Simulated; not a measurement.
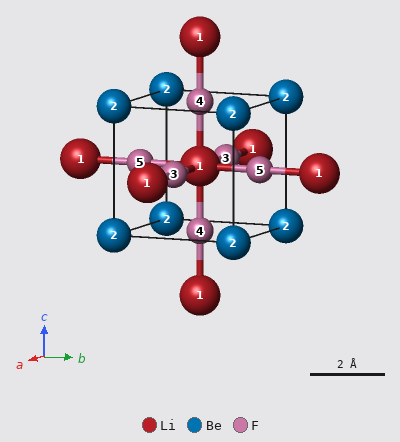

Figure 1. The structure (ball-and-stick view of the cell of the calculation, seen slightly off an axis; bonded neighbours outside the cell are drawn too; atoms are numbered from 1 in the order of the input).

**LiBeF3: single-point calculation**

- system: LiBeF3 (5 atoms in the cell)
- method: DFT, PBE, plane waves, PAW, no spin polarisation

Figures and captions count atoms from 1; the log counts them from 0 in places.

## Log
```
Engine: dft, aarch64-unknown-linux-gnu
Pseudopotentials: kind: paw
Pseudopotential: Li, paw, valence charge 3, recommended cutoff 420 eV (normal), Li.paw
Pseudopotential: Be, paw, valence charge 2, recommended cutoff 420 eV (normal), Be.paw
Pseudopotential: F, paw, valence charge 7, recommended cutoff 420 eV (normal), F.paw
Functional definition: PBE
  parameter kappa = 0.804
  parameter beta = 0.06672455060314922
  exchange = pbe_x(kappa = kappa, mu = beta*pi^2/3)
  correlation = pbe_c(beta = beta)
Crystal: 5 atoms, lattice volume = 44.394 Å³
Basis set: ecut = 420 eV, 895 PW (Γ), exchange–correlation on 54×54×54 points (8 copies of the dense FFT grid, shifted against one another)
Bands: 18, of which v1, the nominal top of the filled ones, is band 13 counted from 1 (12 counted from 0)
Symmetry: 48 space group operations
Space group: Pm-3m (ITA 221), of the structure as read, at distance tolerance 3.5e-5 Å
k-points: 35 of 512
Non-local potential: Li, projectors of the file, l = 0: 3, l = 1: 2, l = 2: 1
Non-local potential: Be, projectors of the file, l = 0: 2, l = 1: 2, l = 2: 1
Non-local potential: F, projectors of the file, l = 0: 2, l = 1: 2, l = 2: 1
PAW form: soft (Blöchl's): semilocal exchange-correlation on the pseudo side does not see the compensation charge
PAW one-centre angular grid: Li, 110 points (default); XC on 64 Gauss nodes
PAW one-centre angular grid: Be, 110 points (default); XC on 64 Gauss nodes
PAW one-centre angular grid: F, 110 points (default); XC on 64 Gauss nodes
Initial density: superposition of atomic densities (neutral atoms: chi_scale 0, normalization atom), corrected by the library's trained network
Initial wavefunctions: pseudopotential atomic-orbital guess
Functional: x = pbe(κ = 0.804, μ = 0.2195149727645171), c = pbe(β = 0.06672455060314922)
SCF iter   1: F=—  HF=-2723.005044 eV  |F-HF|=—  |Δ(HF+E_count)|=         —  Δρ=3.43e-3  dr2=5.44e-3  ethr=1.77e-3  ⟨swp⟩=4.8  Hψ=2924  notcnv=0  defer=82
preconditioner: auto → none  [insulator: Δε(μ)=1.645 eV  Ē_g=15.088 eV  n_scr=6 (ndim 8)  ℏωp=27.3 eV  f_vac=0.001  ε∞_Penn≈4.3]
SCF iter   2: F=—  HF=-2723.003189 eV  |F-HF|=—  |Δ(HF+E_count)|=   1.86e-3  Δρ=2.45e-3  dr2=1.73e-3  ethr=2.09e-5  ⟨swp⟩=2.5  Hψ=1336  notcnv=0  defer=96
SCF iter   3: F=—  HF=-2723.002728 eV  |F-HF|=—  |Δ(HF+E_count)|=   4.60e-4  Δρ=7.73e-4  dr2=2.74e-4  ethr=6.66e-6  ⟨swp⟩=2.1  Hψ=986  notcnv=0  defer=61
automatic band count: iteration 3 solves 17 bands in place of 18: the levels show a gap, and the empty bands left out lie too high to hold charge; the band table lists the bands solved (type scf.n_extra_bands for more)
SCF iter   4: F=—  HF=-2723.002730 eV  |F-HF|=—  |Δ(HF+E_count)|=   1.37e-6  Δρ=3.60e-4  dr2=5.76e-5  ethr=1.05e-6  ⟨swp⟩=2.8  Hψ=970  notcnv=0  defer=62
SCF iter   5: F=—  HF=-2723.003398 eV  |F-HF|=—  |Δ(HF+E_count)|=   6.69e-4  Δρ=8.87e-5  dr2=3.30e-6  ethr=2.22e-7  ⟨swp⟩=2.0  Hψ=1128  notcnv=0  defer=62
iter 6 met the thresholds in force, and the SCF goes on for the forces or the stress (scf.convergence.dr2_threshold)
SCF iter   6: F=-2723.003401 eV  HF=-2723.003401 eV  |F-HF|=2.69e-8  |Δ(HF+E_count)|=   3.03e-6  Δρ=1.08e-5  dr2=4.79e-8  ethr=3.85e-10  ⟨swp⟩=5.0  Hψ=2775  notcnv=0
SCF iter   7: F=—  HF=-2723.003401 eV  |F-HF|=—  |Δ(HF+E_count)|=   4.64e-8  Δρ=6.43e-7  dr2=1.48e-10  ethr=1.84e-10  ⟨swp⟩=2.6  Hψ=1069  notcnv=0
SCF iter   8: F=-2723.003401 eV  HF=-2723.003401 eV  |F-HF|=9.09e-13  |Δ(HF+E_count)|=  1.79e-10  Δρ=7.80e-8  dr2=2.54e-12  ethr=1.00e-12  ⟨swp⟩=4.1  Hψ=1903  notcnv=0
SCF 1 converged in 8 iterations: F = -2723.003401 eV  dr2 = 2.54e-12
  greatest PAW one-centre occupation: 1.000 electrons in one spin orbital (limit 2), on the Li atom at site 0 (counted from 0), in its partial waves of l = 0
SCF converged after 8 iterations
Free energy (F): -2723.003401 eV
Harris-Foulkes:  -2723.003401 eV  (|F-HF|=9.09e-13)
Internal energy: -2723.003401 eV  (E = F + TS)
E sigma→0 (E₀):  -2723.003401 eV
Fermi energy:    2.437010 eV
--- Per-component energies (eV) ---
  E_band       = -170.286492
  E_kinetic    = 658.353606
  E_local      = -1946.121949  (includes V_loc(G=0)·N_el)
  E_nonlocal   = 190.402253
  E_hartree    = 739.272075
  E_xc         = -268.540795
  E_vxc        = -339.926308  (∫ρ·V_xc dr)
  E_paw        = -681.417627  (= ΣΔE_a)
  E_vpaw       = -211.544521  (= ΣTr[D̂ρ^β])
  E_aug_tail   = 0.006318  (compensation charges beyond the density's cutoff)
  E_ewald      = -1414.957283
  E_smearing   = -0.000000  (= −TS)
  E_closure    = -0.000000  (closes the sum)
  Σ components = -2723.003401   (vs F -2723.003401, Δ=0.00e0)
--- Forces (eV/Å), atoms counted from 1 ---
  atom   1  Li     0.00000000     0.00000000     0.00000000
  atom   2  Be     0.00000000    -0.00000000     0.00000000
  atom   3  F      0.00000000    -0.00000000     0.00000000
  atom   4  F      0.00000000    -0.00000000     0.00000000
  atom   5  F     -0.00000000    -0.00000000     0.00000000
  max |Σ_I F_I| component: 3.92e-29 eV/Å
--- Stress (GPa, compression-positive) ---
        0.008414       0.000000       0.000000
        0.000000       0.008414       0.000000
        0.000000       0.000000       0.008414
  P = ⅓ Tr σ = 0.0084 GPa (0.084 kbar)
--- Band table (eV; the first three rows and the last of 35) ---
  k-point 0: bands = ["-37.3627", "-18.5989", "-17.2130", "-17.2130", "-1.3493", "-1.3493", "-1.3493", "1.4469", "1.4469", "1.4469", "2.0833", "2.0833", "2.0833", "4.0377", "11.3030", "11.3030", "11.3030"]
  k-point 1: bands = ["-37.3614", "-18.5587", "-17.2774", "-17.2090", "-1.2844", "-1.2651", "-1.2651", "1.3841", "1.3946", "1.3946", "1.7958", "2.0393", "2.0393", "4.4731", "10.8226", "11.1793", "11.1793"]
  k-point 2: bands = ["-37.3583", "-18.4423", "-17.4514", "-17.1993", "-1.1408", "-1.0296", "-1.0296", "1.1935", "1.1935", "1.2361", "1.3485", "1.9734", "1.9734", "5.3677", "9.8123", "10.8971", "10.8971"]
  k-point 34: bands = ["-37.3371", "-17.7415", "-17.7415", "-17.7415", "-1.5406", "-1.5406", "-1.5406", "-1.0447", "2.2211", "2.2211", "2.4370", "2.4370", "2.4370", "5.6317", "10.6782", "10.6782", "10.6782"]
```

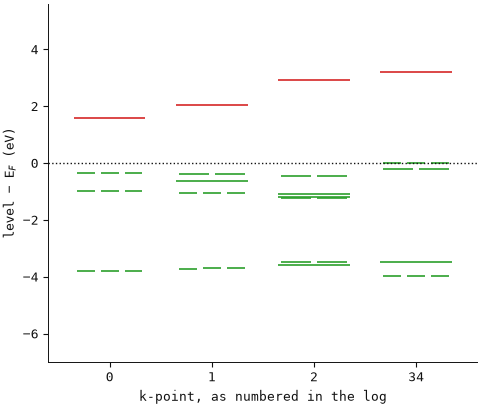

Figure 2. Kohn–Sham levels near the Fermi level (dotted) at the few k-points that the log prints; levels within 0.02 eV of each other stand side by side. Among these points the highest filled and lowest empty levels are 1.60 eV apart, which is the gap on the mesh.

The run was set up as follows.

## The input
```yaml
crystal:
  lattice:
    - [3.5408496508, 0.0, 0.0]
    - [0.0, 3.5408496508, 0.0]
    - [0.0, 0.0, 3.5408496508]
  atoms:
    - { symbol: Li, position: [0.5, 0.5, 0.5] }
    - { symbol: Be, position: [0.0, 0.0, 0.0] }
    - { symbol: F, position: [0.0, 0.5, 0.5] }
    - { symbol: F, position: [0.5, 0.5, 0.0] }
    - { symbol: F, position: [0.5, 0.0, 0.5] }
basis:
  ecutwfc: 420
kpoints:
  mp_grid: { grid: [8, 8, 8] }
hamiltonian:
  xc: pbe
scf:
  occupations: { method: fixed }
output:
  forces: true
  eigenvalues: true
  stress: true
accuracy: high
```

Command:
```bash
dft run input.yaml --threads 1 --pin off --max-ram 3072MiB --backend cpu --events-out ev --progress --plain --runs-dir out
```

## Summary

| quantity | value |
| --- | --- |
| outcome | converged |
| space group (tolerance 0.01 Å) | Pm-3m (221) |
| electrons treated | 26 |
| free energy | −2723.0034 eV |
| Fermi energy | 2.437 eV |
| gap on the k-point mesh | 1.60 eV |
| pressure | 0.01 GPa |
| largest force (length of the vector) | under 0.001 eV/Å |
| hardware | 1 thread of Arm Neoverse V2, 240 GiB of memory available, shared host |
| wall time | 1.9 s |
| peak memory | 0.3 GiB |

## Remarks

Settings chosen away from the usual ones: accuracy set to high.
